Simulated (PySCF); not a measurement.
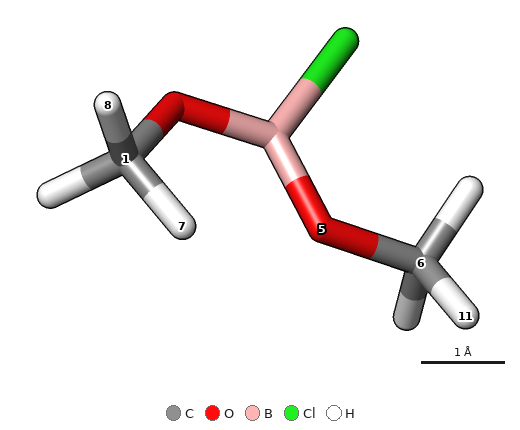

Figure 1. The structure as given in the input (stick view, seen at a tilt; atoms are numbered from 1 in the order of the input).

# C2H6BClO2: NMR shielding calculation

C2H6BClO2, computed with GIAO PBE0/pcSseg-1 NMR shielding, non-relativistic, gas phase (PySCF 2.14.0).

The geometry comes from this level: GFN2-xTB, MD frame at 8446.5 fs, 220 K. Figures and captions count atoms from 1; the log counts them from 0 in places.

**Input**
```
{"job": {"kind": "nmr", "xc": "PBE0", "basis": "pcSseg-1", "pop": false}, "charge": 0, "multiplicity": 1}
C     -0.348929     2.736162    -2.984880
O      0.876754     2.006343    -3.122766
B      1.065199     0.850217    -2.462449
Cl     2.738459     0.320792    -2.246291
O      0.079846     0.204471    -1.859637
C      0.302965    -1.041748    -1.264519
H     -1.016214     2.135762    -2.328712
H     -0.267690     3.791084    -2.580676
H     -0.750296     2.715331    -4.017759
H      1.311881    -1.055878    -0.850722
H     -0.455337    -1.180613    -0.448763
H      0.079006    -1.833230    -1.942405
```

The first line tells a small driver script what to run in PySCF; the rest is the geometry in Å.

Launched with:
```bash
OMP_NUM_THREADS=1 python <driver script> task.json out
```

**Output**
```
coarse grid: 10776 points
cycle   1  E = -714.7987566477  dE =  7.712e-01  |g| = 7.355e-01  |ddm| = 2.860e+00
cycle   2  E = -714.7012809926  dE =  9.748e-02  |g| = 1.055e+00  |ddm| = 1.051e+00
cycle   3  E = -714.8937835564  dE = -1.925e-01  |g| = 7.436e-02  |ddm| = 6.456e-01
cycle   4  E = -714.8947907954  dE = -1.007e-03  |g| = 2.962e-02  |ddm| = 8.132e-02
cycle   5  E = -714.8949409973  dE = -1.502e-04  |g| = 9.781e-03  |ddm| = 2.631e-02
cycle   6  E = -714.8949564118  dE = -1.541e-05  |g| = 3.595e-03  |ddm| = 7.733e-03
cycle   7  E = -714.8949584870  dE = -2.075e-06  |g| = 6.588e-04  |ddm| = 2.384e-03
final grid: 100024 points
cycle   8  E = -714.9483473985  dE = -2.889e-05  |g| = 1.168e-02  |ddm| = 1.898e-02
cycle   9  E = -714.9483247880  dE =  2.261e-05  |g| = 1.641e-02  |ddm| = 1.357e-02
cycle  10  E = -714.9483708678  dE = -4.608e-05  |g| = 1.040e-03  |ddm| = 8.358e-03
cycle  11  E = -714.9483710908  dE = -2.231e-07  |g| = 2.247e-04  |ddm| = 8.864e-04
cycle  12  E = -714.9483711012  dE = -1.031e-08  |g| = 5.071e-05  |ddm| = 1.771e-04
cycle  13  E = -714.9483711015  dE = -3.154e-10  |g| = 3.073e-05  |ddm| = 4.928e-05
```

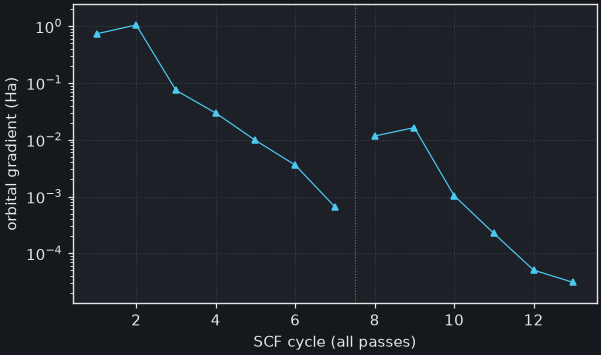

Figure 2. Convergence of the self-consistent field: orbital gradient against the SCF cycle. The dotted line marks the change from a coarse to the final integration grid. The first 7 cycles use a coarse grid, the final grid takes over at cycle 8, and the field converges after 13 cycles in all.

```
converged SCF energy = -714.9483711015

GIAO shielding tensors (ppm)
atom      isotropic    diamagn.    paramagn.     s11        s22        s33       span
  0 C      126.731     248.540    -121.810     94.145    108.508    177.539     83.394
  1 O      234.035     389.297    -155.262    115.789    264.278    322.039    206.250
  2 B       76.780     198.455    -121.675     65.195     74.115     91.030     25.836
  3 Cl     886.180    1148.877    -262.697    736.372    931.764    990.405    254.033
  4 O      232.310     395.449    -163.139     72.832    284.603    339.495    266.663
  5 C      130.560     247.168    -116.608    102.066    108.067    181.547     79.481
  6 H       26.482      31.424      -4.942     21.302     26.821     31.321     10.019
  7 H       27.017      27.294      -0.277     23.432     24.654     32.964      9.532
  8 H       27.127      26.333       0.794     22.575     25.080     33.726     11.151
  9 H       26.790      30.792      -4.001     21.171     27.832     31.368     10.197
 10 H       27.355      30.672      -3.318     23.215     25.446     33.404     10.189
 11 H       28.464      29.647      -1.183     24.709     25.763     34.920     10.211
```

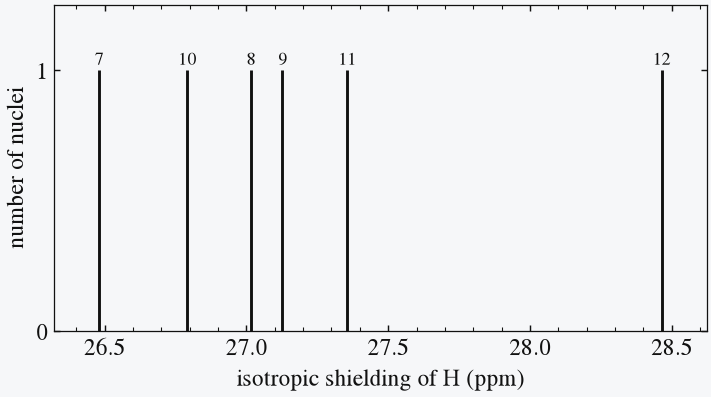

Figure 3. Isotropic shieldings of the hydrogen nuclei in this fixed geometry, labelled by atom number; shielding grows to the right, so chemical shift grows to the left. The least shielded is H7 (26.5 ppm), the most shielded H12 (28.5 ppm).

**Summary**

- outcome: converged
- total energy: −714.948371 hartree
- HOMO: −8.47 eV
- LUMO: 1.01 eV
- dipole moment: 2.63 D
- isotropic shielding, C: 126.7 to 130.6 ppm
- isotropic shielding, O: 232.3 to 234.0 ppm
- isotropic shielding, B: 76.8 ppm
- isotropic shielding, Cl: 886.2 ppm
- isotropic shielding, H: 26.5 to 28.5 ppm
- hardware: 1 CPU thread, shared host
- wall time: 18 s
- peak memory: 0.71 GiB

Hardware: one thread of Arm Neoverse N1. The machine was shared with other jobs.
